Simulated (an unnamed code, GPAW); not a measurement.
# CN in line between two Ir chains: relaxation, then transmission at several levels

Wanted: T(E) of CN in line between two Ir chains at a relaxed geometry in two programs, beside the unrelaxed structure.

Main program and level: GPAW 26.7.0 and the unnamed code; unnamed-code plane waves; relaxation of the junction with the lead ends held, in the first sound run; inputs show where later runs differ.

## (1) The structure

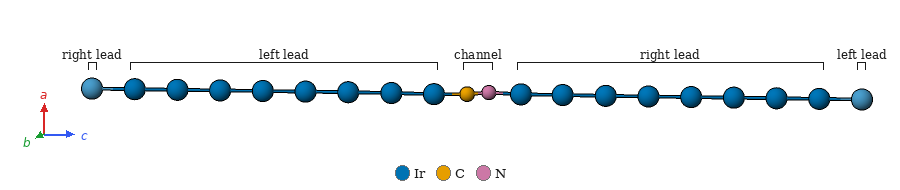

The cell as given, from the side, with the c axis across the page (iridium blue, carbon orange, nitrogen pink). Some periodic images of atoms are drawn too.

The cell holds 18 atoms: 16 Ir, 1 C and 1 N. Cell: a = 9.000 Å, b = 9.000 Å, c = 39.173 Å, α = 90.0°, β = 90.0°, γ = 90.0°. Regions: left lead, 8 atoms (8 Ir); channel, 2 atoms (1 C and 1 N); right lead, 8 atoms (8 Ir). Vacuum lies along a and b. The structure is stacked along c, and the current runs across the ab planes.

## (2) Relaxing the atoms

Transmission follows bond lengths closely, so the atoms between the held lead ends are relaxed first, from a slightly shaken start that lets symmetry break.

Contents of input.yaml:

```yaml
crystal:
  lattice:
    - [9.0, 0.0, 0.0]
    - [0.0, 9.0, 0.0]
    - [0.0, 0.0, 39.1729]
  atoms:
    - { symbol: Ir, position: [0.5, 0.5, 0.02935703] }
    - { symbol: Ir, position: [0.5, 0.5, 0.08807109] }
    - { symbol: Ir, position: [0.5, 0.5, 0.1467851499] }
    - { symbol: Ir, position: [0.5, 0.5, 0.2054992099] }
    - { symbol: Ir, position: [0.5, 0.5, 0.2642132699] }
    - { symbol: Ir, position: [0.5, 0.5, 0.3229273299] }
    - { symbol: Ir, position: [0.4985588666, 0.4962330108, 0.3821574433] }
    - { symbol: Ir, position: [0.4963072847, 0.5067130519, 0.4410631677] }
    - { symbol: C, position: [0.4988024569, 0.5019017191, 0.4864803901] }
    - { symbol: "N", position: [0.5094465647, 0.4969224511, 0.5161847147] }
    - { symbol: Ir, position: [0.5017258021, 0.4990681632, 0.5604809944] }
    - { symbol: Ir, position: [0.5016892477, 0.5035874695, 0.617955858] }
    - { symbol: Ir, position: [0.5, 0.5, 0.6770726701] }
    - { symbol: Ir, position: [0.5, 0.5, 0.7357867301] }
    - { symbol: Ir, position: [0.5, 0.5, 0.7945007901] }
    - { symbol: Ir, position: [0.5, 0.5, 0.8532148501] }
    - { symbol: Ir, position: [0.5, 0.5, 0.91192891] }
    - { symbol: Ir, position: [0.5, 0.5, 0.97064297] }
kpoints:
  mp_grid: { grid: [1, 1, 2] }
hamiltonian:
  xc: pbe
scf:
  occupations: { method: fermi_dirac, width: 0.1 }
relax:
  f_tol: 0.03
  max_steps: 80
  constraints: [{ sites: [0, 1, 2, 3, 4, 5, 12, 13, 14, 15, 16, 17] }]
```

Run with:

```
$ dft run input.yaml --threads 4 --pin off --max-ram 8192MiB --backend cpu --events-out ev --progress --plain --runs-dir out
```

Numbers of over 12 decimals in the logs are rounded to 6 here.

What it wrote:

```text
Engine: dft, aarch64-unknown-linux-gnu
Pseudopotentials: kind: paw
Pseudopotential: Ir, paw, valence charge 17, recommended cutoff 420 eV (normal), Ir.paw
Pseudopotential: C, paw, valence charge 4, recommended cutoff 420 eV (normal), C.paw
Pseudopotential: N, paw, valence charge 5, recommended cutoff 420 eV (normal), N.paw
Functional definition: PBE
  parameter kappa = 0.804
  parameter beta = 0.066725
  exchange = pbe_x(kappa = kappa, mu = beta*pi^2/3)
  correlation = pbe_c(beta = beta)
Crystal: 18 atoms, lattice volume = 3173.005 Å³
Basis set: ecut = 420 eV, 61911 PW (Γ), exchange–correlation on 128×128×540 points (8 copies of the dense FFT grid, shifted against one another)
Bands: 169, of which v1, the nominal top of the filled ones, is band 141 counted from 1 (140 counted from 0)
Symmetry: 1 space group operations
Space group: P1 (ITA 1), of the structure as read, at distance tolerance 1.5e-4 Å
k-points: 2
Non-local potential: Ir, projectors of the file, l = 0: 3, l = 1: 2, l = 2: 2, l = 3: 1
Non-local potential: C, projectors of the file, l = 0: 2, l = 1: 2, l = 2: 1
Non-local potential: N, projectors of the file, l = 0: 2, l = 1: 2, l = 2: 1
PAW form: soft (Blöchl's): semilocal exchange-correlation on the pseudo side does not see the compensation charge
PAW one-centre angular grid: Ir, 590 points (default); XC on 64 Gauss nodes
PAW one-centre angular grid: C, 110 points (default); XC on 64 Gauss nodes
PAW one-centre angular grid: N, 110 points (default); XC on 64 Gauss nodes
Initial density: superposition of atomic densities (neutral atoms: chi_scale 0, normalization atom), corrected by the library's trained network
Initial wavefunctions: pseudopotential atomic-orbital guess
Functional: x = pbe(κ = 0.804, μ = 0.219515), c = pbe(β = 0.066725)
SCF iter   1: F=—  HF=-191537.152390 eV  |F-HF|=—  |Δ(HF+E_count)|=         —  Δρ=8.72e-3  dr2=1.02e1  ethr=1.77e-3  ⟨swp⟩=6.0  Hψ=1288  notcnv=0  defer=1
preconditioner: auto → LDOS  [metal: Δε(μ)=0.011 eV  Ē_g=3.821 eV  σ=0.100 eV  W_gap=0.03  n_scr=330 (ndim 8)  ℏωp=8.1 eV  f_vac=0.758  D(μ)=53.85/eV (n_scr^D=304)  β→1.0]
SCF iter   2: F=—  HF=-191537.173231 eV  |F-HF|=—  |Δ(HF+E_count)|=   2.08e-2  Δρ=2.91e-3  dr2=3.98e-1  ethr=1.77e-3  ⟨swp⟩=2.0  Hψ=591  notcnv=0  defer=5
SCF iter   3: F=—  HF=-191537.201925 eV  |F-HF|=—  |Δ(HF+E_count)|=   2.87e-2  Δρ=2.42e-3  dr2=3.87e-1  ethr=1.42e-4  ⟨swp⟩=3.0  Hψ=636  notcnv=0  defer=5
SCF iter   4: F=—  HF=-191537.120993 eV  |F-HF|=—  |Δ(HF+E_count)|=   8.09e-2  Δρ=1.02e-3  dr2=5.76e-2  ethr=1.38e-4  ⟨swp⟩=2.0  Hψ=392  notcnv=0  defer=5
SCF iter   5: F=—  HF=-191537.110078 eV  |F-HF|=—  |Δ(HF+E_count)|=   1.09e-2  Δρ=3.11e-4  dr2=9.23e-3  ethr=2.05e-5  ⟨swp⟩=2.0  Hψ=466  notcnv=0  defer=5
SCF iter   6: F=—  HF=-191537.110002 eV  |F-HF|=—  |Δ(HF+E_count)|=   7.64e-5  Δρ=1.11e-4  dr2=9.74e-4  ethr=3.28e-6  ⟨swp⟩=2.0  Hψ=406  notcnv=0  defer=5
SCF iter   7: F=—  HF=-191537.109986 eV  |F-HF|=—  |Δ(HF+E_count)|=   1.64e-5  Δρ=5.22e-5  dr2=1.87e-4  ethr=3.46e-7  ⟨swp⟩=2.0  Hψ=445  notcnv=0  defer=5
SCF iter   8: F=—  HF=-191537.109994 eV  |F-HF|=—  |Δ(HF+E_count)|=   8.78e-6  Δρ=2.95e-5  dr2=5.11e-5  ethr=6.64e-8  ⟨swp⟩=2.0  Hψ=414  notcnv=0  defer=5
SCF iter   9: F=-191537.109991 eV  HF=-191537.109996 eV  |F-HF|=5.00e-6  |Δ(HF+E_count)|=   1.90e-6  Δρ=1.08e-5  dr2=7.02e-6  ethr=8.01e-9  ⟨swp⟩=4.0  Hψ=1046  notcnv=0
SCF 1 converged in 9 iterations: F = -191537.109991 eV  dr2 = 7.02e-6
  greatest PAW one-centre occupation: 1.000 electrons in one spin orbital (limit 2), on the Ir atom at site 10 (counted from 0), in its partial waves of l = 1
relax step   1: F+E_penalty+E_count = -191537.10999128 eV  Δ(F+E_penalty+E_count) = +0.000e0 eV  max|allowed force component| = 4.516e0 eV/Å  Δτ_max = 0.0000 Å  (9 SCF iters, dr2 threshold 2.25e-5 eV, accepted)
Initial density: handed on by an earlier stage of this run
Initial wavefunctions: those handed on with the density
iter 1 solved again at ethr=2.48e-4 eV; its pass at ethr=3.10e-3 eV (dr2=6.96e-1 eV) is discarded
SCF iter   1: F=—  HF=-191537.847654 eV  |F-HF|=—  |Δ(HF+E_count)|=         —  Δρ=4.96e-3  dr2=6.16e-1  ethr=2.48e-4  ⟨swp⟩=1.0  Hψ=1083  notcnv=0  defer=5
preconditioner: auto → LDOS  [metal: Δε(μ)=0.026 eV  Ē_g=3.860 eV  σ=0.100 eV  W_gap=0.06  n_scr=330 (ndim 8)  ℏωp=8.1 eV  f_vac=0.769  D(μ)=54.23/eV (n_scr^D=320)  β→1.0]
SCF iter   2: F=—  HF=-191537.777653 eV  |F-HF|=—  |Δ(HF+E_count)|=   7.00e-2  Δρ=2.11e-3  dr2=1.68e-1  ethr=2.19e-4  ⟨swp⟩=2.0  Hψ=636  notcnv=0  defer=5
SCF iter   3: F=—  HF=-191537.747210 eV  |F-HF|=—  |Δ(HF+E_count)|=   3.04e-2  Δρ=8.41e-4  dr2=3.93e-2  ethr=5.98e-5  ⟨swp⟩=2.0  Hψ=687  notcnv=0  defer=5
SCF iter   4: F=—  HF=-191537.742132 eV  |F-HF|=—  |Δ(HF+E_count)|=   5.08e-3  Δρ=2.64e-4  dr2=4.77e-3  ethr=1.40e-5  ⟨swp⟩=2.0  Hψ=440  notcnv=0  defer=5
SCF iter   5: F=—  HF=-191537.741900 eV  |F-HF|=—  |Δ(HF+E_count)|=   2.32e-4  Δρ=1.19e-4  dr2=1.02e-3  ethr=1.70e-6  ⟨swp⟩=2.0  Hψ=387  notcnv=0  defer=5
SCF iter   6: F=—  HF=-191537.741920 eV  |F-HF|=—  |Δ(HF+E_count)|=   2.07e-5  Δρ=5.90e-5  dr2=2.49e-4  ethr=3.62e-7  ⟨swp⟩=2.0  Hψ=335  notcnv=0  defer=5
SCF iter   7: F=-191537.741874 eV  HF=-191537.741923 eV  |F-HF|=4.92e-5  |Δ(HF+E_count)|=   2.51e-6  Δρ=2.94e-5  dr2=5.80e-5  ethr=3.56e-8  ⟨swp⟩=3.0  Hψ=1072  notcnv=0
SCF 2 converged in 7 iterations: F = -191537.741874 eV  dr2 = 5.80e-5
  greatest PAW one-centre occupation: 1.000 electrons in one spin orbital (limit 2), on the Ir atom at site 6 (counted from 0), in its partial waves of l = 1
relax step   2: F+E_penalty+E_count = -191537.74187379 eV  Δ(F+E_penalty+E_count) = -6.319e-1 eV  max|allowed force component| = 1.923e0 eV/Å  Δτ_max = 0.1925 Å  (7 SCF iters, dr2 threshold 1.00e-4 eV, accepted)
SCF iter   1: F=—  HF=-191538.214520 eV  |F-HF|=—  |Δ(HF+E_count)|=         —  Δρ=3.60e-3  dr2=3.43e-1  ethr=2.15e-3  ⟨swp⟩=4.5  Hψ=699  notcnv=0  defer=6
preconditioner: auto → LDOS  [metal: Δε(μ)=0.038 eV  Ē_g=3.858 eV  σ=0.100 eV  W_gap=0.09  n_scr=330 (ndim 8)  ℏωp=8.1 eV  f_vac=0.768  D(μ)=52.33/eV (n_scr^D=288)  β→1.0]
SCF iter   2: F=—  HF=-191538.191749 eV  |F-HF|=—  |Δ(HF+E_count)|=   2.28e-2  Δρ=1.73e-3  dr2=1.89e-1  ethr=1.22e-4  ⟨swp⟩=2.0  Hψ=683  notcnv=0  defer=6
SCF iter   3: F=—  HF=-191538.174044 eV  |F-HF|=—  |Δ(HF+E_count)|=   1.77e-2  Δρ=6.56e-4  dr2=2.88e-2  ethr=6.71e-5  ⟨swp⟩=2.5  Hψ=494  notcnv=0  defer=6
SCF iter   4: F=—  HF=-191538.172501 eV  |F-HF|=—  |Δ(HF+E_count)|=   1.54e-3  Δρ=3.04e-4  dr2=4.29e-3  ethr=1.02e-5  ⟨swp⟩=2.0  Hψ=524  notcnv=0  defer=6
[...]
relax step   4: F+E_penalty+E_count = -191538.69876021 eV  Δ(F+E_penalty+E_count) = -5.269e-1 eV  max|allowed force component| = 1.550e0 eV/Å  Δτ_max = 0.1950 Å  (7 SCF iters, dr2 threshold 1.00e-4 eV, accepted)
relax step   5: F+E_penalty+E_count = -191539.06508551 eV  Δ(F+E_penalty+E_count) = -3.663e-1 eV  max|allowed force component| = 7.674e-1 eV/Å  Δτ_max = 0.1950 Å  (7 SCF iters, dr2 threshold 1.00e-4 eV, accepted)
relax step   6: F+E_penalty+E_count = -191539.15735067 eV  Δ(F+E_penalty+E_count) = -9.227e-2 eV  max|allowed force component| = 4.776e-1 eV/Å  Δτ_max = 0.1947 Å  (7 SCF iters, dr2 threshold 1.00e-4 eV, accepted)
relax step   7: F+E_penalty+E_count = -191539.23301771 eV  Δ(F+E_penalty+E_count) = -7.567e-2 eV  max|allowed force component| = 3.388e-1 eV/Å  Δτ_max = 0.2000 Å  (8 SCF iters, dr2 threshold 5.59e-5 eV, accepted)
relax step   8: F+E_penalty+E_count = -191539.24409847 eV  Δ(F+E_penalty+E_count) = -1.108e-2 eV  max|allowed force component| = 1.097e-1 eV/Å  Δτ_max = 0.0995 Å  (7 SCF iters, dr2 threshold 4.45e-5 eV, accepted)
relax step   9: F+E_penalty+E_count = -191539.24557868 eV  Δ(F+E_penalty+E_count) = -1.480e-3 eV  max|allowed force component| = 5.256e-2 eV/Å  Δτ_max = 0.0817 Å  (8 SCF iters, dr2 threshold 1.26e-6 eV, accepted)
relax step  10: F+E_penalty+E_count = -191539.24692395 eV  Δ(F+E_penalty+E_count) = -1.345e-3 eV  max|allowed force component| = 1.580e-2 eV/Å  Δτ_max = 0.0471 Å  (8 SCF iters, accepted)
relax step  11: F+E_penalty+E_count = -191539.24724957 eV  Δ(F+E_penalty+E_count) = -3.256e-4 eV  max|allowed force component| = 1.169e-2 eV/Å  Δτ_max = 0.0361 Å  (8 SCF iters, accepted)
relax step  12: F+E_penalty+E_count = -191539.24747068 eV  Δ(F+E_penalty+E_count) = -2.211e-4 eV  max|allowed force component| = 4.823e-2 eV/Å  Δτ_max = 0.0769 Å  (9 SCF iters, accepted)
relax step  13: F+E_penalty+E_count = -191539.24776871 eV  Δ(F+E_penalty+E_count) = -2.980e-4 eV  max|allowed force component| = 4.810e-2 eV/Å  Δτ_max = 0.0165 Å  (6 SCF iters, dr2 threshold 1.27e-6 eV, accepted)
relax step  14: F+E_penalty+E_count = -191539.24828855 eV  Δ(F+E_penalty+E_count) = -5.198e-4 eV  max|allowed force component| = 5.521e-3 eV/Å  Δτ_max = 0.0531 Å  (6 SCF iters, dr2 threshold 2.30e-6 eV, accepted)
relax step  15: F+E_penalty+E_count = -191539.24828962 eV  Δ(F+E_penalty+E_count) = -1.068e-6 eV  max|allowed force component| = 5.364e-3 eV/Å  Δτ_max = 0.0000 Å  (4 SCF iters, accepted)
SCF iter   1: F=—  HF=-191539.249273 eV  |F-HF|=—  |Δ(HF+E_count)|=         —  Δρ=8.08e-4  dr2=9.64e-3  ethr=4.00e-5  ⟨swp⟩=3.5  Hψ=645  notcnv=0  defer=6
preconditioner: auto → LDOS  [metal: Δε(μ)=0.062 eV  Ē_g=3.719 eV  σ=0.100 eV  W_gap=0.15  n_scr=330 (ndim 8)  ℏωp=8.1 eV  f_vac=0.766  D(μ)=50.96/eV (n_scr^D=288)  β→1.0]
SCF iter   2: F=—  HF=-191539.248205 eV  |F-HF|=—  |Δ(HF+E_count)|=   1.07e-3  Δρ=3.77e-4  dr2=4.73e-3  ethr=3.43e-6  ⟨swp⟩=2.0  Hψ=681  notcnv=0  defer=6
SCF iter   3: F=—  HF=-191539.247368 eV  |F-HF|=—  |Δ(HF+E_count)|=   8.37e-4  Δρ=1.17e-4  dr2=3.63e-4  ethr=1.68e-6  ⟨swp⟩=2.0  Hψ=564  notcnv=0  defer=6
SCF iter   4: F=—  HF=-191539.247356 eV  |F-HF|=—  |Δ(HF+E_count)|=   1.14e-5  Δρ=2.86e-5  dr2=2.82e-5  ethr=1.29e-7  ⟨swp⟩=2.0  Hψ=591  notcnv=0  defer=6
SCF iter   5: F=—  HF=-191539.248314 eV  |F-HF|=—  |Δ(HF+E_count)|=   9.57e-4  Δρ=9.32e-6  dr2=3.58e-6  ethr=1.00e-8  ⟨swp⟩=2.0  Hψ=561  notcnv=0  defer=6
SCF iter   6: F=—  HF=-191539.248316 eV  |F-HF|=—  |Δ(HF+E_count)|=   1.88e-6  Δρ=4.95e-6  dr2=9.98e-7  ethr=1.27e-9  ⟨swp⟩=2.0  Hψ=511  notcnv=0  defer=6
SCF iter   7: F=—  HF=-191539.248316 eV  |F-HF|=—  |Δ(HF+E_count)|=   1.81e-7  Δρ=2.32e-6  dr2=2.12e-7  ethr=3.55e-10  ⟨swp⟩=2.0  Hψ=483  notcnv=0  defer=6
SCF iter   8: F=-191539.248316 eV  HF=-191539.248316 eV  |F-HF|=1.79e-8  |Δ(HF+E_count)|=   1.88e-8  Δρ=7.07e-7  dr2=2.92e-8  ethr=3.56e-11  ⟨swp⟩=4.0  Hψ=1042  notcnv=0
SCF 16 converged in 8 iterations: F = -191539.248316 eV  dr2 = 2.92e-8
relax step  16: F+E_penalty+E_count = -191539.24831590 eV  Δ(F+E_penalty+E_count) = -2.627e-5 eV  max|allowed force component| = 2.021e-2 eV/Å  Δτ_max = 0.0439 Å  (8 SCF iters, accepted)
NSCF: frozen V_eff on 2 k-points
the band table was solved once a step of the walk had ended and its energy, with any forces and stress, was formed, with the checks that follow a solve (1373 applications of the Hamiltonian). They found nothing against the state; the energy, forces and stress were not computed again (output.eigenvalues in the input reference)
SCF converged after 8 iterations
Free energy (F): -191539.248316 eV
Harris-Foulkes:  -191539.248316 eV  (|F-HF|=1.79e-8)
Internal energy: -191537.636288 eV  (E = F + TS)
E sigma→0 (E₀):  -191538.442302 eV
Entropy (-TS):   -1.612028 eV (-89.557 meV/atom)
Fermi energy:    -3.455929 eV
--- Per-component energies (eV) ---
  E_band       = -8888.325436
  E_kinetic    = 10112.830363
  E_local      = -86510.399051  (includes V_loc(G=0)·N_el)
  E_nonlocal   = 1298.396566
  E_hartree    = 37398.701608
  E_xc         = -4316.880833
  E_vxc        = -4826.682215  (∫ρ·V_xc dr)
  E_paw        = -147816.425786  (= ΣΔE_a)
  E_vpaw       = -3759.877153  (= ΣTr[D̂ρ^β])
  E_aug_tail   = 0.001174  (compensation charges beyond the density's cutoff)
  E_ewald      = -1703.860329
  E_smearing   = -1.612028  (= −TS)
  E_closure    = 0.000000  (closes the sum)
  Σ components = -191539.248316   (vs F -191539.248316, Δ=0.00e0)
--- Forces (eV/Å), atoms counted from 1 ---
  atom   1  Ir    -0.00663262    -0.07947246     0.00437996
  atom   2  Ir     0.00055257     0.00587882     0.06162775
  atom   3  Ir    -0.00234029    -0.02596321    -0.12367965
  atom   4  Ir     0.00316902     0.03543407     0.04010780
  atom   5  Ir    -0.02490255    -0.33157686     0.36724337
  atom   6  Ir     0.03394619     0.42372147     1.02230329
  atom   7  Ir     0.00018587     0.01558872    -0.00137705
  atom   8  Ir    -0.00314253    -0.02021403     0.00769051
  atom   9  C      0.00368301     0.00819467    -0.01292268
  atom  10  N     -0.00157019    -0.00327426     0.00869355
  atom  11  Ir    -0.00024375     0.01632947    -0.00430646
  atom  12  Ir    -0.00143231    -0.01816434     0.00203216
  atom  13  Ir    -0.03784016    -0.43587997    -1.04333232
  atom  14  Ir     0.02970717     0.32810168    -0.19939596
  atom  15  Ir    -0.00001469    -0.00554752    -0.22128970
  atom  16  Ir     0.00089435     0.01419865     0.10257567
  atom  17  Ir     0.00004752    -0.00095331     0.04829384
  atom  18  Ir     0.00592484     0.07366935    -0.05864615
  max |Σ_I F_I| component: 7.09e-5 eV/Å
--- Band table (eV) ---
  k-point 0: bands = [... 137 lower, -3.5530, -3.5377, -3.5041, -3.4424, -3.4359, -3.4204, -3.4005, -3.3579, ... 24 higher]
  k-point 1: bands = [... 137 lower, -3.5468, -3.5211, -3.5123, -3.5098, -3.4243, -3.4214, -3.3620, -3.2762, ... 24 higher]
--- Relaxed structure (16 steps of the walk, 16 accepted, 0 SCFs on fresh bases) ---
  F+E_penalty+E_count = -191539.24831590 eV   max|allowed force component| = 2.021e-2 eV/Å
  atoms:
    - { symbol: Ir, position: [0.5, 0.5, 0.029357] }
    - { symbol: Ir, position: [0.5, 0.5, 0.088071] }
    - { symbol: Ir, position: [0.5, 0.5, 0.146785] }
    - { symbol: Ir, position: [0.5, 0.5, 0.2054992099] }
    - { symbol: Ir, position: [0.5, 0.5, 0.2642132699] }
    - { symbol: Ir, position: [0.5, 0.5, 0.322927] }
    - { symbol: Ir, position: [0.494324, 0.422896, 0.380714] }
    - { symbol: Ir, position: [0.503942, 0.543354, 0.434029] }
    - { symbol: C, position: [0.501158, 0.508745, 0.483511] }
    - { symbol: N, position: [0.500644, 0.501496, 0.514413] }
    - { symbol: Ir, position: [0.499239, 0.485150, 0.565564] }
    - { symbol: Ir, position: [0.507946, 0.587058, 0.619371] }
    - { symbol: Ir, position: [0.5, 0.5, 0.6770726701] }
    - { symbol: Ir, position: [0.5, 0.5, 0.735787] }
    - { symbol: Ir, position: [0.5, 0.5, 0.7945007901] }
    - { symbol: Ir, position: [0.5, 0.5, 0.8532148501] }
    - { symbol: Ir, position: [0.5, 0.5, 0.91192891] }
    - { symbol: Ir, position: [0.5, 0.5, 0.97064297] }
```

It took 4.5 min on 4 threads of Arm Neoverse V1, shared host; peak memory 4.7 GiB; 18 min of CPU time.

This run has no spin polarisation although its electron count is odd.

The steps of the relaxation:

```tsv
step	energy less that of the first step (eV)	largest force component (eV/Å)
1	0.0000	4.5164
2	-0.6319	1.9235
3	-1.0619	1.8250
4	-1.5888	1.5496
5	-1.9551	0.7674
6	-2.0474	0.4776
7	-2.1230	0.3388
8	-2.1341	0.1097
9	-2.1356	0.0526
10	-2.1369	0.0158
11	-2.1373	0.0117
12	-2.1375	0.0482
13	-2.1378	0.0481
14	-2.1383	0.0055
15	-2.1383	0.0054
16	-2.1383	0.0202
```

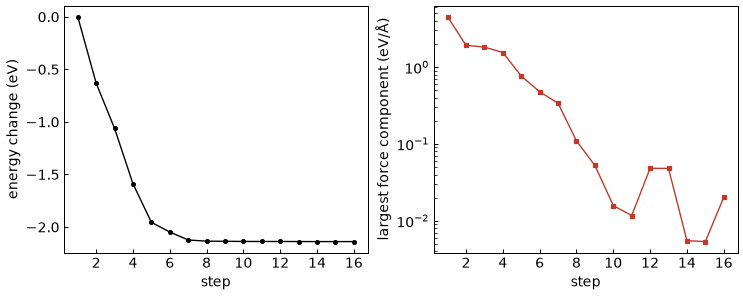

Energy and largest force along the relaxation.

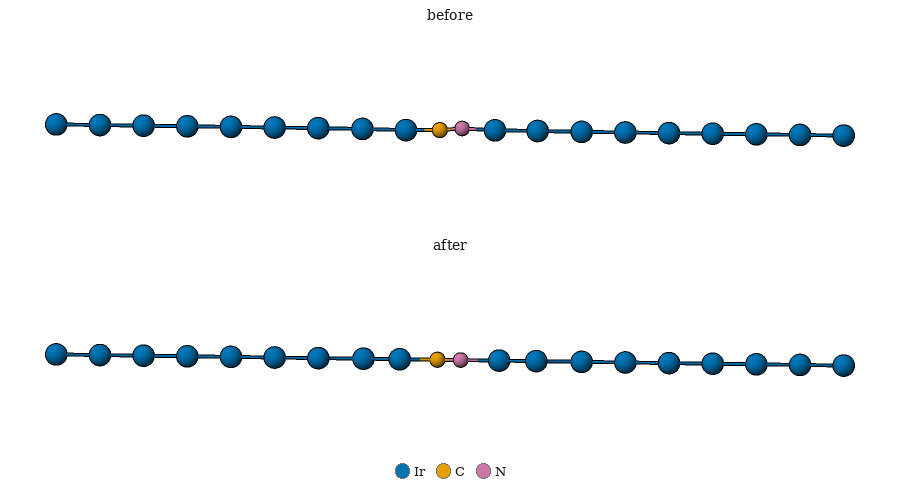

Before and after, at one scale.

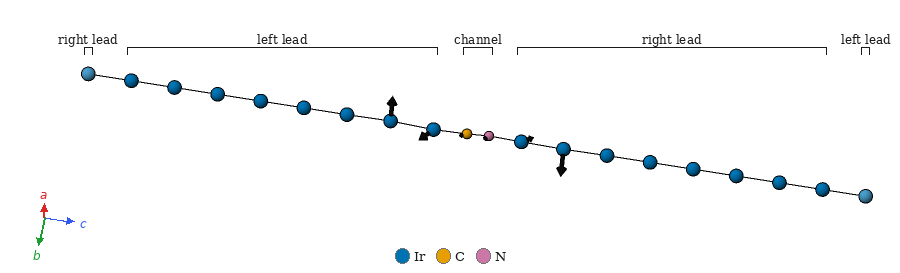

Displacements in the relaxation, exaggerated; the longest in the cell stands for 0.76 Å. Some periodic images of atoms are drawn too.

The atoms that moved most (Å):

```tsv
atom	dx	dy	dz	length
Ir12	0.056	0.751	0.055	0.755
Ir7	-0.038	-0.660	-0.057	0.664
Ir8	0.069	0.330	-0.276	0.435
Ir11	-0.022	-0.125	0.199	0.236
C9	0.021	0.062	-0.116	0.133
N10	-0.079	0.041	-0.069	0.113
```

The relaxed structure:

```cif
data_structure
_symmetry_space_group_name_H-M 'P 1'
_symmetry_Int_Tables_number 1
_cell_length_a 9.0000
_cell_length_b 9.0000
_cell_length_c 39.1729
_cell_angle_alpha 90.000
_cell_angle_beta 90.000
_cell_angle_gamma 90.000
_cell_volume 3173.00
loop_
_atom_site_label
_atom_site_type_symbol
_atom_site_fract_x
_atom_site_fract_y
_atom_site_fract_z
_atom_site_occupancy
Ir1 Ir 0.50000 0.50000 0.02936 1
Ir2 Ir 0.50000 0.50000 0.08807 1
Ir3 Ir 0.50000 0.50000 0.14679 1
Ir4 Ir 0.50000 0.50000 0.20550 1
Ir5 Ir 0.50000 0.50000 0.26421 1
Ir6 Ir 0.50000 0.50000 0.32293 1
Ir7 Ir 0.49432 0.42290 0.38071 1
Ir8 Ir 0.50394 0.54335 0.43403 1
C9 C 0.50116 0.50874 0.48351 1
N10 N 0.50064 0.50150 0.51441 1
Ir11 Ir 0.49924 0.48515 0.56556 1
Ir12 Ir 0.50795 0.58706 0.61937 1
Ir13 Ir 0.50000 0.50000 0.67707 1
Ir14 Ir 0.50000 0.50000 0.73579 1
Ir15 Ir 0.50000 0.50000 0.79450 1
Ir16 Ir 0.50000 0.50000 0.85321 1
Ir17 Ir 0.50000 0.50000 0.91193 1
Ir18 Ir 0.50000 0.50000 0.97064 1
```

Numbers from this step:

```yaml
free_energy: -191539.2483 eV
smearing_term_ts: 1.612 eV
symmetry_operations: 1
```

The relaxation lowered the energy of the cell by 2.14 eV.

(Continued in part 2 of 4.)

[Logs are printed without paths, hosts, clocks, repeated set-up lines and the standing remarks that a program may print on its own settings, such as how far it seeks lower states.]

[Hosts, paths, dates, database ids (printed as entryN), source tags and the programs' standing remarks are cut or masked in the printed files.]
